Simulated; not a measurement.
# Phonon dispersion of Ta₂C

A single layer of Ta₂C with a hexagonal cell, 2.4 Å from its lowest to its highest nuclei; a = 3.038 Å in the plane. Frequencies computed with LDA by linear response on a 6 × 6 × 1 mesh of wavevectors (a plane-wave cutoff of 420 eV and 18 × 18 × 1 k-points). The density of states beside it is slightly smoothed.

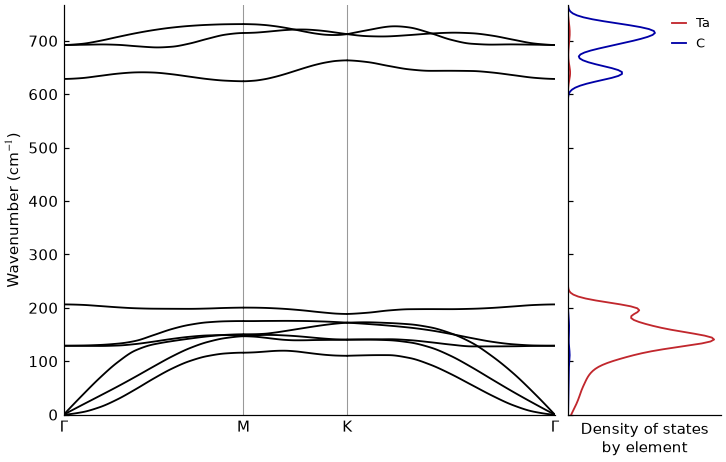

**What is the widest gap in the spectrum on these lines?** It runs from 206 to 624 cm⁻¹, with six branches below it.

**What is the highest frequency on the path, in cm⁻¹ and in meV?** 731 cm⁻¹, which is 90.7 meV.

**How many atoms does the primitive cell hold, judging by the number of branches?** Three: there are 9 branches, three for each atom.

Ta has most of the kinetic energy under the gap (nearly 100 %), C over it (about 95 %).

The run (DFPT phonons, LDA, Ta2C, 3 atoms, k-mesh 18×18×1, cutoff 420 eV, q-mesh 6×6×1) took 9.9 min on 8 threads of Arm Neoverse V2, shared host.
